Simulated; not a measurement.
Geometry relaxation of C₅H₁₀

C₅H₁₀, computed with HF/STO-3G, RHF.

The geometry comes from this level: PBE0-D4/def2-TZVP. Figures and captions count atoms from 1; the log counts them from 0 in places.

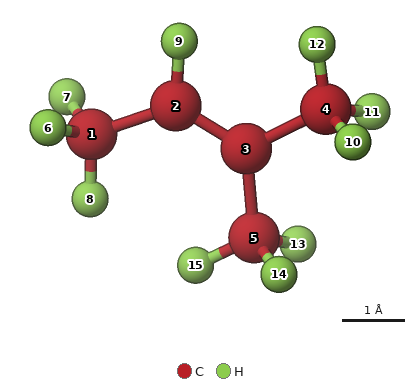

**Figure 1.** The starting structure (ball-and-stick view, seen at an oblique angle; atoms are numbered from 1 in the order of the input). Bond lengths as drawn: C–C 1.33 to 1.50 Å and C–H 1.09 to 1.10 Å.

**Input file**
```yaml
crystal:
  periodic: [false, false, false]
  atoms:
    - {symbol: C, position_ang: [-1.626120, 0.179450, 1.330020]}
    - {symbol: C, position_ang: [-0.305100, -0.372530, 0.915100]}
    - {symbol: C, position_ang: [0.384760, -0.114360, -0.196450]}
    - {symbol: C, position_ang: [1.708560, -0.768260, -0.446310]}
    - {symbol: C, position_ang: [-0.059710, 0.816790, -1.279750]}
    - {symbol: H, position_ang: [-2.356300, -0.624270, 1.471640]}
    - {symbol: H, position_ang: [-1.546020, 0.698280, 2.291000]}
    - {symbol: H, position_ang: [-2.042380, 0.881800, 0.608110]}
    - {symbol: H, position_ang: [0.141130, -1.073930, 1.618460]}
    - {symbol: H, position_ang: [1.689940, -1.348680, -1.375470]}
    - {symbol: H, position_ang: [2.499640, -0.019340, -0.564270]}
    - {symbol: H, position_ang: [1.989830, -1.436860, 0.368650]}
    - {symbol: H, position_ang: [0.676860, 1.614650, -1.424320]}
    - {symbol: H, position_ang: [-0.131040, 0.285520, -2.235080]}
    - {symbol: H, position_ang: [-1.024030, 1.281750, -1.081320]}
basis:
  gaussian:
    orbitals: STO-3G
hamiltonian:
  xc: hf
relax:
  f_tol: 0.002
output: {orbitals: {seedname: orbitals}}
```

Hardware: 1 thread of Arm Neoverse V1, 24 GiB of memory available, shared host.

Launched with:
```bash
dft run molecule.yaml --threads 1 --pin off --max-ram 3480MiB --events-out events.jsonl --progress --plain --runs-dir runs
```

**What the program printed**
```
The last accepted step is kept in runs//last_step.txt (removed where the run ends without a failure and the disk answers)
Functional definition: HF
  name "HF"
  exchange = exact_x
  correlation = 0
530 factors; integrals over basis functions are off by at most 1.2e-5 eV
mean field evaluation 1: about -5245.9547 eV, gradient 1.5e1 eV
mean field evaluation 2: about -5246.1646 eV, gradient 1.5e1 eV
mean field evaluation 4: about -5247.0400 eV, gradient 1.2e0 eV
mean field evaluation 8: about -5247.0435 eV, gradient 1.1e-5 eV
mean field -5247.04350006 eV, -192.8252920533 hartree, gradient 2.2e-5 eV, S^2 0.000000; 0 other end points of the search recorded, 0 dependent functions left out
the calculation of the forces begins
reference -5247.04350006 eV, -192.8252920533 hartree; 20, 20 occupied and 15, 15 virtual orbitals, 530 factors
relax step   1: F+E_penalty+E_count = -5247.04350006 eV  Δ(F+E_penalty+E_count) = +0.000e0 eV  max|allowed force component| = 2.138e0 eV/Å  Δτ_max = 0.0000 Å  (21 SCF iters, accepted)
these checks for a lower state are left out or cut short: starts, cluster_reference, orbital_swaps, neighbouring_geometries, increment
530 factors; integrals over basis functions are off by at most 1.2e-5 eV
mean field evaluation 16: about -5247.1189 eV, gradient 8.5e-6 eV
mean field -5247.11892646 eV, -192.8280639225 hartree, gradient 8.5e-6 eV, S^2 0.000000; 0 other end points of the search recorded, 0 dependent functions left out
the calculation of the forces begins
reference -5247.11892646 eV, -192.8280639225 hartree; 20, 20 occupied and 15, 15 virtual orbitals, 530 factors
relax step   2: F+E_penalty+E_count = -5247.11892646 eV  Δ(F+E_penalty+E_count) = -7.543e-2 eV  max|allowed force component| = 3.016e-1 eV/Å  Δτ_max = 0.0263 Å  (24 SCF iters, accepted)
these checks for a lower state are left out or cut short: starts, cluster_reference, orbital_swaps, neighbouring_geometries, increment
530 factors; integrals over basis functions are off by at most 1.2e-5 eV
mean field -5247.12237688 eV, -192.8281907232 hartree, gradient 8.5e-6 eV, S^2 0.000000; 0 other end points of the search recorded, 0 dependent functions left out
the calculation of the forces begins
reference -5247.12237688 eV, -192.8281907232 hartree; 20, 20 occupied and 15, 15 virtual orbitals, 530 factors
relax step   3: F+E_penalty+E_count = -5247.12237688 eV  Δ(F+E_penalty+E_count) = -3.450e-3 eV  max|allowed force component| = 4.367e-2 eV/Å  Δτ_max = 0.0094 Å  (25 SCF iters, accepted)
these checks for a lower state are left out or cut short: starts, cluster_reference, orbital_swaps, neighbouring_geometries, increment
530 factors; integrals over basis functions are off by at most 1.2e-5 eV
mean field -5247.12244416 eV, -192.8281931955 hartree, gradient 8.5e-6 eV, S^2 0.000000; 0 other end points of the search recorded, 0 dependent functions left out
the calculation of the forces begins
reference -5247.12244416 eV, -192.8281931955 hartree; 20, 20 occupied and 15, 15 virtual orbitals, 530 factors
relax step   4: F+E_penalty+E_count = -5247.12244416 eV  Δ(F+E_penalty+E_count) = -6.727e-5 eV  max|allowed force component| = 9.419e-3 eV/Å  Δτ_max = 0.0025 Å  (25 SCF iters, accepted)
these checks for a lower state are left out or cut short: starts, cluster_reference, orbital_swaps, neighbouring_geometries, increment
530 factors; integrals over basis functions are off by at most 1.2e-5 eV
mean field evaluation 32: about -5246.9372 eV, gradient 1.1e-4 eV
mean field -5247.12244740 eV, -192.8281933147 hartree, gradient 8.5e-6 eV, S^2 0.000000; 0 other end points of the search recorded, 0 dependent functions left out
the calculation of the forces begins
reference -5247.12244740 eV, -192.8281933147 hartree; 20, 20 occupied and 15, 15 virtual orbitals, 530 factors
relax step   5: F+E_penalty+E_count = -5247.12244740 eV  Δ(F+E_penalty+E_count) = -3.244e-6 eV  max|allowed force component| = 6.126e-3 eV/Å  Δτ_max = 0.0024 Å  (25 SCF iters, accepted)
these checks for a lower state are left out or cut short: starts, cluster_reference, orbital_swaps, neighbouring_geometries, increment
530 factors; integrals over basis functions are off by at most 1.2e-5 eV
mean field -5247.12245307 eV, -192.8281935230 hartree, gradient 8.5e-6 eV, S^2 0.000000; 0 other end points of the search recorded, 0 dependent functions left out
the calculation of the forces begins
reference -5247.12245307 eV, -192.8281935230 hartree; 20, 20 occupied and 15, 15 virtual orbitals, 530 factors
relax step   6: F+E_penalty+E_count = -5247.12245307 eV  Δ(F+E_penalty+E_count) = -5.668e-6 eV  max|allowed force component| = 1.088e-3 eV/Å  Δτ_max = 0.0012 Å  (25 SCF iters, accepted)
```

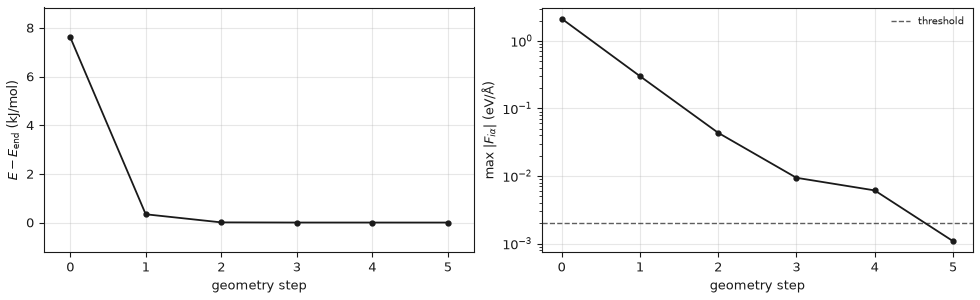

**Figure 2.** Progress of the relaxation, step by step (the first geometry is step 0 here and step 1 in the log).

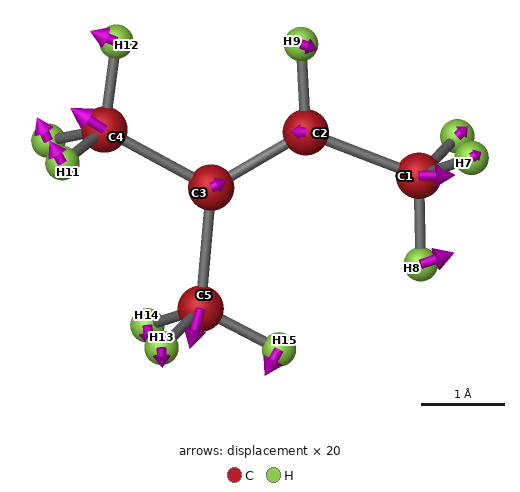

**Figure 3.** The starting structure with the displacements as pink arrows, magnified 20 times (ball-and-stick view, seen at a tilt). The two geometries are laid on each other by the best rigid fit. After 5 geometry steps the energy has fallen by 7.62 kJ/mol. The largest force component goes from 2.1 to 0.0011 eV/Å. The largest move after the best rigid fit is that of C5, 0.026 Å. Largest moves by element: C 0.026 Å, H 0.022 Å. Distances before and after: C3–C4 1.497 → 1.528 Å, C1–C2 1.491 → 1.520 Å, C2–C3 1.333 → 1.316 Å, C1–H6 1.095 → 1.088 Å. (Atoms are counted from 1 in the order of the input.)

```
530 factors; integrals over basis functions are off by at most 1.2e-5 eV
mean field -5247.12245307 eV, -192.8281935230 hartree, gradient 8.5e-6 eV, S^2 0.000000; 1 other end points of the search recorded, 0 dependent functions left out
the calculation of the forces begins
reference -5247.12245307 eV, -192.8281935230 hartree; 20, 20 occupied and 15, 15 virtual orbitals, 530 factors
Total energy: -5247.12245307 eV, -192.8281935230 hartree
Atom 0 at    -1.644464     0.182359     1.342748 Å, force    -0.000282     0.000204    -0.000186 eV/Å
Atom 1 at    -0.297453    -0.374154     0.910296 Å, force     0.000246     0.001049    -0.000081 eV/Å
Atom 2 at     0.378879    -0.115689    -0.188332 Å, force    -0.000694    -0.000568    -0.000211 eV/Å
Atom 3 at     1.730364    -0.780091    -0.449136 Å, force     0.000289     0.000505     0.000390 eV/Å
Atom 4 at    -0.063011     0.831928    -1.300113 Å, force    -0.000093     0.000126     0.000026 eV/Å
Atom 5 at    -2.358922    -0.626862     1.479692 Å, force     0.000009     0.000035     0.000222 eV/Å
Atom 6 at    -1.549570     0.696803     2.296857 Å, force     0.000155    -0.000015    -0.000081 eV/Å
Atom 7 at    -2.057792     0.879081     0.623556 Å, force     0.000035    -0.000123    -0.000026 eV/Å
Atom 8 at     0.131933    -1.070023     1.621853 Å, force     0.000194    -0.001088     0.000175 eV/Å
Atom 9 at     1.700820    -1.359074    -1.369701 Å, force    -0.000377     0.000151    -0.000338 eV/Å
Atom 10 at     2.510422    -0.029906    -0.559883 Å, force     0.000380    -0.000227     0.000159 eV/Å
Atom 11 at     2.005539    -1.443270     0.364120 Å, force     0.000039     0.000238     0.000173 eV/Å
Atom 12 at     0.672012     1.622719    -1.432348 Å, force     0.000143    -0.000135     0.000087 eV/Å
Atom 13 at    -0.136637     0.294505    -2.242895 Å, force    -0.000057    -0.000058    -0.000272 eV/Å
Atom 14 at    -1.022099     1.291684    -1.096704 Å, force     0.000014    -0.000095    -0.000037 eV/Å
Dipole moment:     0.005806     0.014866    -0.030314 e Å
```

**Trajectory as extended XYZ (Å, eV, eV/Å), 6 frames, from step=1 to step=6**
```
15
Properties=species:S:1:pos:R:3:forces:R:3 step=1 energy=-5247.04350
C    -1.6261    0.1794    1.3300   -1.3904   0.5073   0.5544
C    -0.3051   -0.3725    0.9151    1.8904  -0.3481  -1.3126
C     0.3848   -0.1144   -0.1965   -1.4865  -0.4025   2.1383
C     1.7086   -0.7683   -0.4463    1.4183  -0.6272  -0.3866
C    -0.0597    0.8168   -1.2797   -0.2705   0.9589  -1.2995
H    -2.3563   -0.6243    1.4716    0.2077   0.1793  -0.0770
H    -1.5460    0.6983    2.2910    0.0279  -0.1150  -0.2591
H    -2.0424    0.8818    0.6081    0.1411  -0.2050   0.1906
H     0.1411   -1.0739    1.6185   -0.1965   0.1662  -0.0755
H     1.6899   -1.3487   -1.3755   -0.0337   0.1308   0.2982
H     2.4996   -0.0193   -0.5643   -0.2383  -0.2048   0.0935
H     1.9898   -1.4369    0.3686   -0.0748   0.1771  -0.2158
H     0.6769    1.6146   -1.4243   -0.2313  -0.2062   0.0877
H    -0.1310    0.2855   -2.2351   -0.0262   0.1301   0.2931
H    -1.0240    1.2817   -1.0813    0.2626  -0.1410  -0.0297
15
Properties=species:S:1:pos:R:3:forces:R:3 step=2 energy=-5247.11893
C    -1.6408    0.1802    1.3428   -0.2851   0.0995   0.1240
C    -0.2992   -0.3718    0.9086    0.2996  -0.1090  -0.1240
C     0.3790   -0.1147   -0.1906   -0.2147   0.0034   0.2151
C     1.7249   -0.7788   -0.4458    0.3016  -0.1180  -0.1071
C    -0.0618    0.8298   -1.2984   -0.0326   0.1797  -0.2670
H    -2.3595   -0.6261    1.4808    0.0527  -0.0095  -0.0149
H    -1.5509    0.6951    2.2981    0.0424  -0.0243  -0.0241
H    -2.0591    0.8784    0.6281    0.0268   0.0054  -0.0359
H     0.1401   -1.0690    1.6128   -0.0681   0.0105   0.0491
H     1.7022   -1.3603   -1.3658   -0.0365   0.0245   0.0162
H     2.5104   -0.0332   -0.5563   -0.0450   0.0105   0.0076
H     2.0019   -1.4427    0.3661   -0.0359   0.0049   0.0277
H     0.6701    1.6238   -1.4354    0.0084  -0.0383   0.0369
H    -0.1370    0.2973   -2.2447    0.0157  -0.0251   0.0437
H    -1.0203    1.2921   -1.1003   -0.0293  -0.0140   0.0526
15
Properties=species:S:1:pos:R:3:forces:R:3 step=3 energy=-5247.12238
C    -1.6445    0.1827    1.3430   -0.0002   0.0039  -0.0091
C    -0.2981   -0.3734    0.9099    0.0437  -0.0205  -0.0105
C     0.3788   -0.1154   -0.1885   -0.0058   0.0092  -0.0163
C     1.7303   -0.7800   -0.4488   -0.0133   0.0017   0.0094
C    -0.0631    0.8317   -1.3006   -0.0103  -0.0011   0.0193
H    -2.3588   -0.6268    1.4789   -0.0064   0.0019   0.0025
H    -1.5489    0.6961    2.2976   -0.0053   0.0026   0.0025
H    -2.0568    0.8802    0.6239   -0.0051  -0.0025   0.0093
H     0.1334   -1.0700    1.6193   -0.0153   0.0000   0.0190
H     1.7010   -1.3588   -1.3694    0.0019  -0.0020  -0.0031
H     2.5105   -0.0300   -0.5586    0.0037   0.0013  -0.0011
H     2.0041   -1.4432    0.3648    0.0063  -0.0034  -0.0004
H     0.6715    1.6229   -1.4324   -0.0002   0.0039  -0.0046
H    -0.1366    0.2940   -2.2432   -0.0006   0.0015  -0.0040
H    -1.0226    1.2902   -1.0959    0.0068   0.0035  -0.0126
15
Properties=species:S:1:pos:R:3:forces:R:3 step=4 energy=-5247.12244
C    -1.6447    0.1822    1.3431    0.0041   0.0006  -0.0022
C    -0.2977   -0.3740    0.9102    0.0091  -0.0002  -0.0026
C     0.3787   -0.1159   -0.1886   -0.0052   0.0073   0.0019
C     1.7303   -0.7803   -0.4490   -0.0050   0.0049  -0.0007
C    -0.0629    0.8321   -1.3005    0.0016  -0.0094   0.0032
H    -2.3591   -0.6271    1.4800   -0.0003  -0.0014  -0.0001
H    -1.5496    0.6964    2.2973    0.0002   0.0007   0.0011
H    -2.0583    0.8791    0.6242    0.0000   0.0002  -0.0014
H     0.1329   -1.0692    1.6217   -0.0065  -0.0021   0.0012
H     1.7010   -1.3589   -1.3698    0.0010  -0.0011  -0.0006
H     2.5103   -0.0300   -0.5592    0.0018  -0.0004  -0.0002
H     2.0052   -1.4438    0.3641   -0.0008   0.0004  -0.0002
H     0.6722    1.6227   -1.4326    0.0013   0.0006   0.0008
H    -0.1363    0.2946   -2.2433   -0.0005   0.0004  -0.0023
H    -1.0220    1.2919   -1.0975   -0.0007  -0.0005   0.0019
15
Properties=species:S:1:pos:R:3:forces:R:3 step=5 energy=-5247.12245
C    -1.6443    0.1826    1.3430    0.0000  -0.0006   0.0004
C    -0.2973   -0.3740    0.9105   -0.0061  -0.0050  -0.0017
C     0.3789   -0.1156   -0.1883   -0.0006  -0.0008  -0.0020
C     1.7305   -0.7799   -0.4490   -0.0003  -0.0012  -0.0015
C    -0.0632    0.8316   -1.3004    0.0040   0.0034   0.0018
H    -2.3591   -0.6264    1.4794    0.0009  -0.0004  -0.0001
H    -1.5495    0.6965    2.2974    0.0009  -0.0001  -0.0002
H    -2.0574    0.8799    0.6242    0.0008   0.0005  -0.0010
H     0.1314   -1.0710    1.6214    0.0026   0.0050   0.0013
H     1.7011   -1.3585   -1.3698    0.0000   0.0002   0.0002
H     2.5107   -0.0297   -0.5593   -0.0007   0.0003   0.0003
H     2.0056   -1.4434    0.3640   -0.0006   0.0005   0.0002
H     0.6716    1.6226   -1.4326   -0.0003   0.0002  -0.0005
H    -0.1365    0.2941   -2.2431    0.0004  -0.0016   0.0015
H    -1.0224    1.2912   -1.0973   -0.0010  -0.0005   0.0014
15
Properties=species:S:1:pos:R:3:forces:R:3 step=6 energy=-5247.12245
C    -1.6445    0.1824    1.3427   -0.0003   0.0002  -0.0002
C    -0.2975   -0.3742    0.9103    0.0002   0.0010  -0.0001
C     0.3789   -0.1157   -0.1883   -0.0007  -0.0006  -0.0002
C     1.7304   -0.7801   -0.4491    0.0003   0.0005   0.0004
C    -0.0630    0.8319   -1.3001   -0.0001   0.0001   0.0000
H    -2.3589   -0.6269    1.4797    0.0000   0.0000   0.0002
H    -1.5496    0.6968    2.2969    0.0002   0.0000  -0.0001
H    -2.0578    0.8791    0.6236    0.0000  -0.0001   0.0000
H     0.1319   -1.0700    1.6219    0.0002  -0.0011   0.0002
H     1.7008   -1.3591   -1.3697   -0.0004   0.0002  -0.0003
H     2.5104   -0.0299   -0.5599    0.0004  -0.0002   0.0002
H     2.0055   -1.4433    0.3641    0.0000   0.0002   0.0002
H     0.6720    1.6227   -1.4323    0.0001  -0.0001   0.0001
H    -0.1366    0.2945   -2.2429   -0.0001  -0.0001  -0.0003
H    -1.0221    1.2917   -1.0967    0.0000  -0.0001   0.0000
```

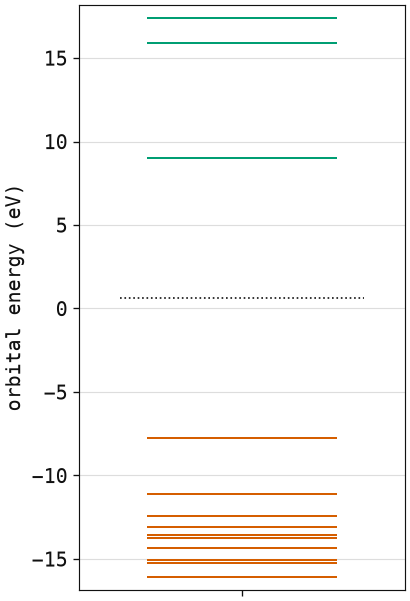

**Figure 4.** Orbital energies near the frontier; the dotted line parts filled from empty levels, and levels within 0.02 eV of each other stand side by side. Highest filled −7.78 eV, lowest empty 9.01 eV, 16.79 eV apart.

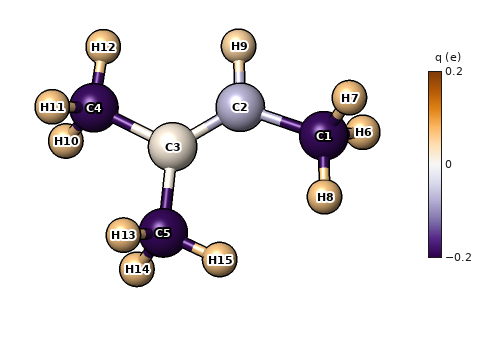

**Figure 5.** Mulliken charges, as the colour of each atom (ball-and-stick view, seen at a tilt; atoms are numbered from 1 in the order of the input; Mulliken charges depend strongly on the basis). By element: C −0.19 to +0.02 and H +0.05 to +0.06 e.

**Key numbers**

```tsv
quantity	value
outcome	converged
total energy	−192.828194 hartree
basis functions	35
largest force	0.001 eV/Å
SCF solution under orbital rotations	stable
HOMO	−7.78 eV
LUMO	9.01 eV
dipole moment	0.16 D
wall time	6.3 s
peak memory	0.084 GiB
```
